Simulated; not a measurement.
LiCl(001) slab, 2 layers: partial phonon density of states against wavenumber.

Computed with an electronic-structure code: DFT LDA, scalar-relativistic, plane waves, PAW; PAW set soft_1. Run with cutoff 420 eV, 8×8×1 k-mesh, 4×4×1 q-mesh, fixed occupations, PAW set soft 1. Values taken over the cell's volume include its vacuum. The program's warnings: phonon interpolation lacks dipole term and symmetry narrowed by fft grid. In a sheet or slab the interpolated bending branch near Γ is rough, since the rotational sum rule isn't imposed. The interpolation holds no dipole term, so the longitudinal optical branches lack the steep rise from Γ that a polar sheet shows. The PAW files were made for PBE and serve the other functionals too. The starting cell was built on a prototype and not taken from a measurement.

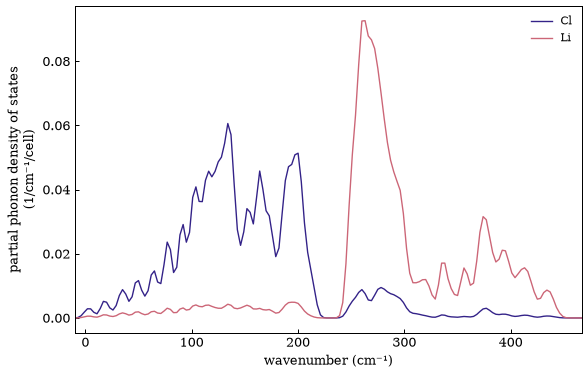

Partial phonon density of states, plotted against wavenumber.

Q: Describe the result.

The top quarter of the spectrum is 92 % motion of Li, the lightest element. The most distinct maxima of the partial phonon density of states (Cl) lie at 77, 134, 164, 200 and 278 cm⁻¹, the highest at 134 cm⁻¹.

The partial phonon density of states has structure finer than the step of the table below, so its rows give means over 25 cm⁻¹, whole bins alone (the curve runs from -10 to 467 cm⁻¹). Peaks (cm⁻¹: height): Cl 77.0: 0.0236, 134.0: 0.0606, 164.0: 0.0458, 200.1: 0.0513, 278.1: 0.00949; Li 263.1: 0.0926, 374.1: 0.0316.

Phonopy on the run's constants, 17x17x1 mesh, Gaussian sigma 3.4 cm-1. Interpolated from a 4×4×1 q mesh. The partial phonon density of states by wavenumber; means over each step; values in 1/cm⁻¹/cell:

```
wavenumber (cm⁻¹)       Cl       Li
               25  0.00484   8.9e-4
               50  0.00869  0.00138
               75   0.0162  0.00205
              100   0.0322  0.00323
              125   0.0497  0.00359
              150   0.0330  0.00327
              175   0.0315  0.00241
              200   0.0393  0.00348
              225  0.00249   1.1e-4
              250  0.00442   0.0445
              275  0.00767   0.0743
              300  0.00425   0.0283
              325   6.6e-4   0.0109
              350   4.1e-4   0.0114
              375  0.00176   0.0221
              400   8.6e-4   0.0166
              425   5.3e-4  0.00942
              450   1.2e-4  0.00173
```

Cost of the run (DFPT phonons, LDA, LiCl, 4 atoms, k-mesh 8×8×1, cutoff 420 eV, q-mesh 4×4×1): 1.7 min of wall time on 8 threads of Arm Neoverse V1, shared host.

[Logs are printed without paths, hosts, clocks, repeated set-up lines and the standing remarks that a program may print on its own settings, such as how far it seeks lower states.]

[Hosts, paths, dates, database ids (printed as entryN), source tags and the programs' standing remarks are cut or masked in the printed files.]
